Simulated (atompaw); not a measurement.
# Pseudopotential generation, with input and output: Ca

Calcium (Ca, Z = 20), core [Ar], reference valence 3d1 4s1 4p0, valence charge 2. Computed at this level: PAW (atompaw) potential, LDA (PW92), scalar-relativistic, made with atompaw 4.2.0.5.

Key numbers:

- outcome: generated, with a ghost state
- cutoffs needed: 8 Ry and 10 Ry (the cutoffs, on a coarse ladder, from which the occupation-weighted sum of valence levels, in a spherical-Bessel basis at the reference potential, stays within 10 and 1 mRy of its value at 400 Ry); ghost states and empty shells don't enter this sum
- ghost test: ghost state below the valence levels: p at -15.1 eV (spherical-Bessel basis up to 400 Ry, 20 bohr box)
- lowest eigenvalue of the overlap operator S in a Bessel basis (separate test): 0.48 (d channel)
- overlap eigenvalues printed by atompaw (projector basis): 0.112, 0.238, 1.5, 20.1, 313, 1.21e+04
- share of each valence orbital outside the PAW sphere: 4s 77 %, 4p 93 %, 3d 43 %
- range over which the phases arctan(r u′/u) at the test radius agree within 0.05 rad (a looser test near the poles than one of phase shifts): s: up to about 4.6 Ry; p: between about -1.0 and 3.6 Ry; d: over the whole range computed
- valence energy, all-electron and PAW: −68.9124 and −68.9124 Ry
- hardware: 1 CPU thread, shared host
- wall time: 14 s

Notes:

The potential has a bound ghost state, so it can't be used as it stands.

Input:
```
Ca 20
LDA-PW scalarrelativistic loggrid 1500 logderivrange -2 5 176
4 4 3 0 0 0
4 0 1
4 1 0
3 2 1
0 0 0
c
c
c
v
c
c
v
v
2
3.00 2.75 3.00 2.85
y
0.72
n
y
0.4
n
y
0.55
n
custom rrkj vanderbiltortho sinc
3 1 troulliermartins
3.00
3.00
3.00
3.00
3.00
3.00
```

The lines that ask for output files, and the closing END, are left off the end of the input.

Run as:
```bash
atompaw < Ca.input > Ca.log
```

Log:
```
 Completed calculations for Ca (AE)

 Exchange-correlation type: LDA, Perdew-Wang correlation

 Radial integration grid is logarithmic
 r0 =   4.0659520E-04 h =   8.1319041E-03   n =      1500 rmax =   8.0000000E+01

 Scalar relativistic calculation

 AEatom converged in  42 iterations
   nz     =  20.00
   delta  =       1.700500510687E-14

 All Electron Orbital energies:
  n  l      occupancy      energy
  1  0      2.0000000E+00 -2.8927662E+02
  2  0      2.0000000E+00 -3.0164349E+01
  3  0      2.0000000E+00 -3.2670327E+00
  4  0      1.0000000E+00 -2.5011929E-01
  2  1      6.0000000E+00 -2.4395761E+01
  3  1      6.0000000E+00 -1.8923739E+00
  4  1      0.0000000E+00 -9.2945003E-02
  3  2      1.0000000E+00 -6.2894956E-02

 Total energy
   Total                    :    -1357.21848646400349

 ---
 Completed calculations for Ca (SC)

 Exchange-correlation type: LDA, Perdew-Wang correlation

 Radial integration grid is logarithmic
 r0 =   4.0659520E-04 h =   8.1319041E-03   n =      1500 rmax =   8.0000000E+01

 Scalar relativistic calculation

 SCatom converged in   6 iterations
   nz     =  20.00
   delta  =       9.057201824362E-17

 Valence Electron Orbital energies:
  n  l      occupancy      energy
   4  0      1.0000000E+00 -2.5011929E-01
   4  1      0.0000000E+00 -9.2945003E-02
   3  2      1.0000000E+00 -6.2894958E-02

 Total energy
   Total                    :    -1357.21848646598573
   Valence                  :      -68.91242002909719

 PAW parameters:
       lmax =            2
         rc =    3.0184386358516115
        irc =         1097
   rc_shape =    2.7601254740827801
    rc_vloc =    3.0184386358516115
    rc_core =    2.8513953503399514
   Vloc: Norm-conserving Troullier-Martins with l= 3;e=   1.0000E+00
   Projector type: RRKJ pseudization + Vanderbilt ortho.
   Sinc^2 compensation charge shape zeroed at   2.7601E+00

 Number of basis functions     6
 No.   n  nodes  l      Energy         Cp coeff         Occ
  1    4    3    0   -0.2501193E+00  0.1943171E+03  0.1000000E+01
  2  999    4    0    0.7200000E+00  0.9078067E+01  0.0000000E+00
  3    4    2    1   -0.9294500E-01  0.1899464E+04  0.0000000E+00
  4  999    3    1    0.4000000E+00  0.1096520E+03  0.0000000E+00
  5    3    0    2   -0.6289496E-01 -0.9226001E+01  0.1000000E+01
  6  999    1    2    0.5500000E+00 -0.1334151E+00  0.0000000E+00

 Eigenvalues of overlap operator (in the basis of projectors):
    1        1.11716831E-01
    2        2.37753373E-01
    3        1.49932055E+00
    4        2.00889020E+01
    5        3.13460890E+02
    6        1.21134106E+04

 Orbital leakage outside PAW augmentation regions
   orb  is_core?  %out_of_sphere
   1 0    T           0.00
   2 0    T           0.00
   3 0    T           0.19
   4 0    F          76.66
   2 1    T           0.00
   3 1    T           0.87
   4 1    F          92.63
   3 2    F          43.44

 Summary of PAW energies
   Total valence energy     :    -68.91242063763488
   Smooth energy            :      0.95585525808263
   One center               :    -69.86827589571752
   Smooth kinetic           :      0.88596715936036
   Vloc energy              :     -0.16755901490742
   Smooth exch-corr         :     -1.07644623225476
   One-center xc            :    -67.71090864249348
```

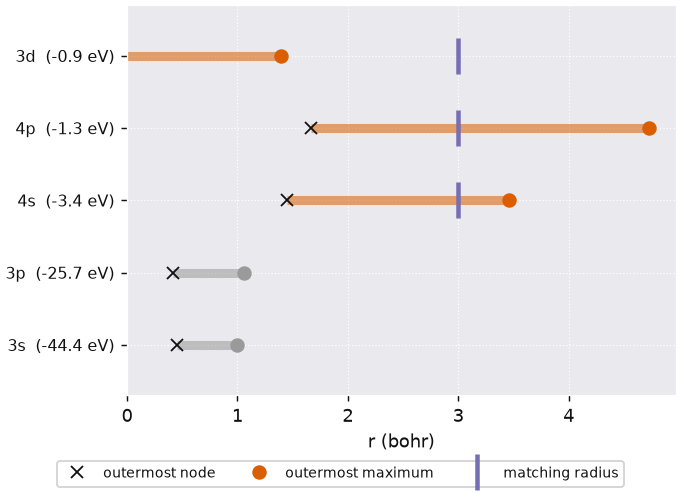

*Outer shells of the all-electron reference atom: each bar runs from the outermost node (or the nucleus) to the outermost maximum of u(r); the tick is the radius chosen for the pseudo-wave. Shells without a tick have no pseudo-wave of their own. Levels, nodes and maxima are from ld1.x, scalar-relativistic.*

- Radii against the shells: 4s: 3.00 bohr, between node and maximum; 4p: 3.00 bohr, between node and maximum; 3d: 3.00 bohr, outside the maximum.

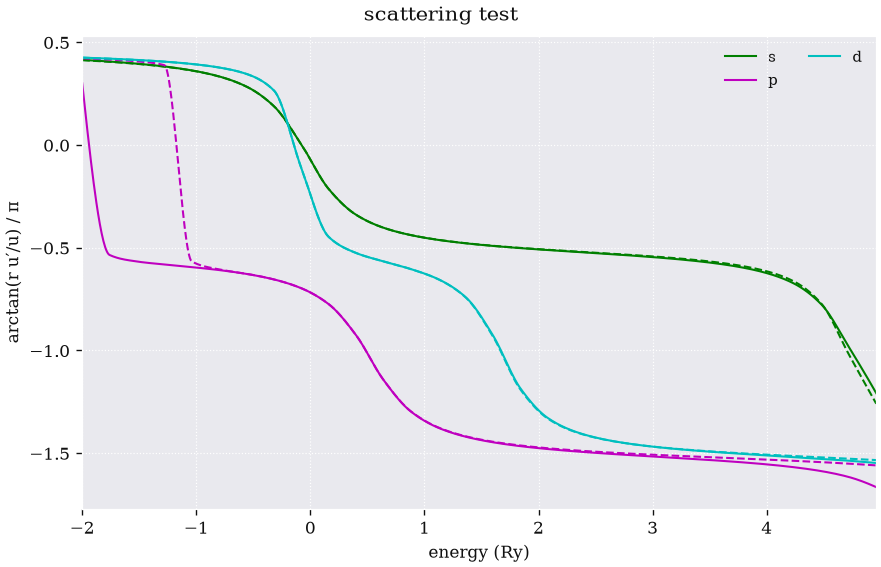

*Unwrapped phase arctan(r u′/u) in units of π against energy, all-electron (solid) and pseudo (dashed); the pseudo phase is matched to the all-electron one at the reference energy. Here u = r R(r). A near-vertical step is a level narrower than the spacing of the points behind the curves.*

- First channel to depart above its reference energy: the p channel: its phase error passes 0.05 rad 3.7 Ry above its reference energy, against 4.9 Ry for s.
- Range over which the phases agree within 0.05 rad: s: up to about 4.6 Ry; p: between about -1.0 and 3.6 Ry; d: over the whole range drawn.
- Ghost states: Going away from the reference energies, the phases part by more than π/2 in: p at about -1.2 Ry (below its reference energy, pseudo phase higher, at the flagged ghost). Such a step is either a state that only one of the two atoms has or an ordinary level shifted in energy. The separate test gives: ghost state below the valence levels: p at -15.1 eV.

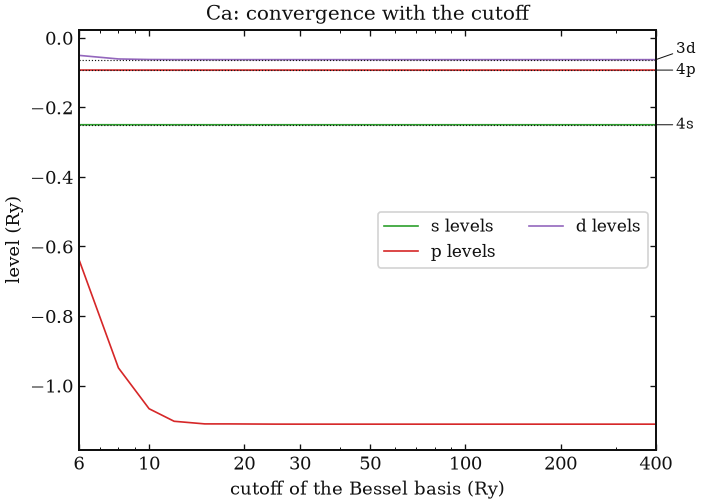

*The pseudo-atom Hamiltonian at the reference potential is diagonalised in spherical Bessel functions (20 bohr box) up to the cutoff. Curves: the lowest levels of each channel that holds a bound state. Dotted lines: the all-electron valence levels.*

- Ghost states: ghost state below the valence levels: p at -15.1 eV. A ghost is a state of the pseudo-atom that lies below a valence level of its channel, or is bound in a channel without one, and matches no all-electron valence level; bound levels above the valence ones can be real empty states. In Ry: p -1.11.
- All-electron valence levels: 4s: -0.25 Ry; 4p: -0.09 Ry; 3d: -0.06 Ry.
- Onset of the ghost: the lowest p curve lies clearly below the lowest valence level of its channel already at the lowest cutoff, 6 Ry, and ends at -1.11 Ry.

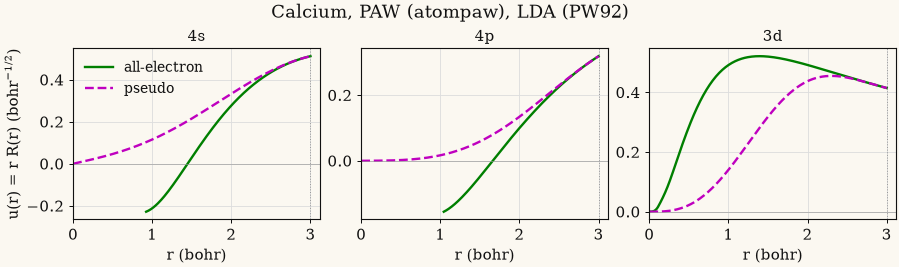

*Pseudo-waves (dashed) against the all-electron radial functions (solid). Dotted lines mark the matching radii. The innermost oscillations of some all-electron curves aren't drawn.*

Pseudo-waves: 4s has no node; 4p has no node; 3d has no node.
